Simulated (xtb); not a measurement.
**C2H8AlFSi (SMILES C[CH]([AlH2])[SiH2]F): GFN1-xTB**

What is the energy change on altering one bond length of C2H8AlFSi at GFN1-xTB? 

The calculation is run with xtb 6.7.1.

20 further runs of the same task are left out: 20 set aside as unsound or not needed.

## Step 1: Starting point

C2H8AlFSi: 13 atoms, total charge 0, spin state singlet. SMILES: `C[CH]([AlH2])[SiH2]F`. The shape is that of a PBE0-D4/def2-TZVP optimisation. This is one conformer, not always the lowest.

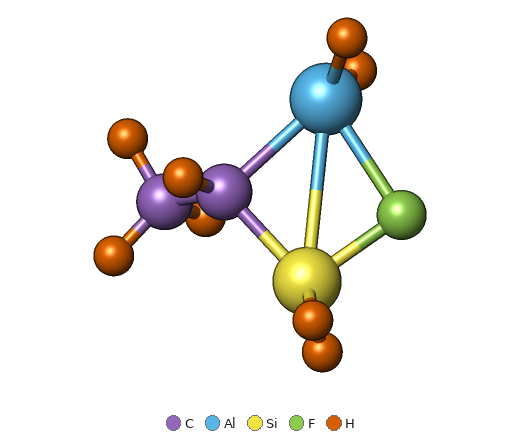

Viewed from a chosen angle; carbon purple, aluminium blue, silicon yellow, fluorine green, hydrogen orange.

## Step 2: Energy and gradient at GFN1-xTB

.CHRG

```
0
```

.UHF

```
0
```

coord

```
$coord angs
    -1.6266000     0.4608000    -0.1499000  C
    -0.3394000    -0.3264000    -0.4157000  C
     0.5811000    -1.0862000     1.2235000  Al
     1.1682000     0.6101000    -0.8327000  Si
     2.0981000     0.1148000     0.4997000  F
    -1.4622000     1.2721000     0.5643000  H
    -2.4021000    -0.1793000     0.2788000  H
    -2.0452000     0.9060000    -1.0572000  H
    -0.4990000    -1.1333000    -1.1381000  H
     1.2205000    -2.5353000     1.1258000  H
     0.2069000    -0.4135000     2.6119000  H
     1.9929000     0.1893000    -1.9890000  H
     1.1270000     2.0861000    -0.7064000  H
$end
```

On the command line:

```console
$ xtb --grad --gfn 1 --json -- coord > xtb.out 2> xtb.err
```

The log of the run:

```text
* xtb version 6.7.1
[...]
          :  # basis functions                  48          :
[...]
          :  # electrons                        30          :
[...]
          :  Hamiltonian                  GFN1-xTB          :
[...]
          :  net charge                          0          :
          :  unpaired electrons                  0          :
[...]
   *** convergence criteria satisfied after 10 iterations ***
[...]
         ::                     SUMMARY                     ::
         :::::::::::::::::::::::::::::::::::::::::::::::::::::
         :: total energy             -16.881211204044 Eh    ::
         :: gradient norm              0.040982511339 Eh/a0 ::
         :: HOMO-LUMO gap              4.730057628011 eV    ::
         ::.................................................::
         :: SCC energy               -17.005920496323 Eh    ::
         :: -> electrostatic           0.018419194303 Eh    ::
         :: repulsion energy           0.129377246480 Eh    ::
         :: dispersion energy         -0.004667954201 Eh    ::
         :: halogen bond corr.         0.000000000000 Eh    ::
         :: add. restraining           0.000000000000 Eh    ::
         :: total charge               0.000000000000 e     ::
         :::::::::::::::::::::::::::::::::::::::::::::::::::::
[...]
        15        2.0000           -0.3857453             -10.4967 (HOMO)
        16                         -0.2119189              -5.7666 (LUMO)
[...]
     #   Z sym  total        # sym  WBO       # sym  WBO       # sym  WBO
 ---------------------------------------------------------------------------
     1   6 C    3.998 --     8 H    0.981     2 C    0.973     7 H    0.973
                             6 H    0.969
     2   6 C    3.912 --     4 Si   1.170     1 C    0.973     9 H    0.898
                             3 Al   0.661
     3  13 Al   3.002 --    11 H    0.850    10 H    0.849     2 C    0.661
                             5 F    0.316     4 Si   0.181
     4  14 Si   4.276 --     2 C    1.170     5 F    0.973    13 H    0.911
                            12 H    0.909     3 Al   0.181
     5   9 F    1.347 --     4 Si   0.973     3 Al   0.316
     6   1 H    1.002 --     1 C    0.969
     7   1 H    1.008 --     1 C    0.973
     8   1 H    1.011 --     1 C    0.981
     9   1 H    0.997 --     2 C    0.898
[...]
          | TOTAL ENERGY              -16.881211204044 Eh   |
          | GRADIENT NORM               0.040982511339 Eh/α |
          | HOMO-LUMO GAP               4.730057628011 eV   |
           -------------------------------------------------
[...]
```

Standard error:

```text
normal termination of xtb
```

Wall time 0.038 s (1 thread of Intel Xeon Platinum 8488C (Sapphire Rapids), shared host).

## Step 3: The distorted shape at the same level

.CHRG is that of step 2.

.UHF is that of step 2.

geom.xyz

```xyz
13
C2H8AlFSi
C     -1.70881     0.05512    -0.50703
C     -0.42161    -0.73208    -0.77283
Al     0.49889    -1.49188     0.86637
Si     1.08599     0.20442    -1.18983
F      2.01589    -0.29088     0.14257
H     -1.46220     1.27210     0.56430
H     -2.48431    -0.58498    -0.07833
H     -2.12741     0.50032    -1.41433
H     -0.58121    -1.53898    -1.49523
H      1.13829    -2.94098     0.76867
H      0.12469    -0.81918     2.25477
H      1.91069    -0.21638    -2.34613
H      1.04479     1.68042    -1.06353
```

On the command line:

```console
$ xtb geom.xyz --grad --json --gfn 1 --parallel 1 > run.log
```

The log of the run:

```text
* xtb version 6.7.1
[...]
          :  # basis functions                  48          :
[...]
          :  # electrons                        30          :
[...]
          :  Hamiltonian                  GFN1-xTB          :
[...]
          :  net charge                          0          :
          :  unpaired electrons                  0          :
[...]
   *** convergence criteria satisfied after 11 iterations ***
[...]
         ::                     SUMMARY                     ::
         :::::::::::::::::::::::::::::::::::::::::::::::::::::
         :: total energy             -16.812613216600 Eh    ::
         :: gradient norm              0.108203921400 Eh/a0 ::
         :: HOMO-LUMO gap              4.186424779267 eV    ::
         ::.................................................::
         :: SCC energy               -16.920934910138 Eh    ::
         :: -> electrostatic           0.018394882791 Eh    ::
         :: repulsion energy           0.113387740349 Eh    ::
         :: dispersion energy         -0.005066046811 Eh    ::
         :: halogen bond corr.         0.000000000000 Eh    ::
         :: add. restraining           0.000000000000 Eh    ::
         :: total charge              -0.000000000000 e     ::
         :::::::::::::::::::::::::::::::::::::::::::::::::::::
[...]
        15        2.0000           -0.3879157             -10.5557 (HOMO)
        16                         -0.2340674              -6.3693 (LUMO)
[...]
     #   Z sym  total        # sym  WBO       # sym  WBO       # sym  WBO
 ---------------------------------------------------------------------------
     1   6 C    3.987 --     2 C    0.986     8 H    0.986     7 H    0.979
                             6 H    0.885
     2   6 C    3.903 --     4 Si   1.162     1 C    0.986     9 H    0.891
                             3 Al   0.646
     3  13 Al   3.044 --    11 H    0.851    10 H    0.850     2 C    0.646
                             5 F    0.313     4 Si   0.175
     4  14 Si   4.278 --     2 C    1.162     5 F    0.978    13 H    0.911
                            12 H    0.910     3 Al   0.175
     5   9 F    1.349 --     4 Si   0.978     3 Al   0.313
     6   1 H    0.994 --     1 C    0.885
     7   1 H    1.018 --     1 C    0.979
     8   1 H    1.021 --     1 C    0.986
     9   1 H    0.997 --     2 C    0.891
[...]
          | TOTAL ENERGY              -16.812613216600 Eh   |
          | GRADIENT NORM               0.108203921400 Eh/α |
          | HOMO-LUMO GAP               4.186424779267 eV   |
           -------------------------------------------------
[...]
```

Standard error:

```text
normal termination of xtb
```

Wall time 0.038 s (1 thread of Intel Xeon Platinum 8488C (Sapphire Rapids), shared host).

## Step 4: What came out

At GFN1-xTB:

| quantity | value |
| --- | --- |
| first shape: total energy | -16.88121 Eh |
| first shape: dipole moment | 2.38 D |
| first shape: HOMO energy | -10.50 eV |
| first shape: LUMO energy | -5.77 eV |
| first shape: HOMO–LUMO gap | 4.73 eV |
| first shape: dispersion energy | -12.26 kJ/mol |
| first shape: largest force on an atom | 1.428 eV/Å |
| distorted shape: total energy | -16.81261 Eh |
| distorted shape: dipole moment | 2.65 D |
| distorted shape: HOMO energy | -10.56 eV |
| distorted shape: LUMO energy | -6.37 eV |
| distorted shape: HOMO–LUMO gap | 4.19 eV |
| distorted shape: dispersion energy | -13.30 kJ/mol |
| distorted shape: largest force on an atom | 4.272 eV/Å |
| energy change with the C1–H6 bond stretched from 1.093 to 1.640 Å | 1.867 eV |

What this shows: With the C1–H6 bond stretched from 1.093 to 1.640 Å the energy rises by 1.87 eV (43 kcal/mol). The first shape isn't relaxed at this level, so the change isn't measured from a minimum. The largest force (first shape) is 1.43 eV/Å: the shape isn't a stationary point for this species at this level. Mulliken charges (distorted shape) run from -0.25 on C2 to +0.41 on Si4.
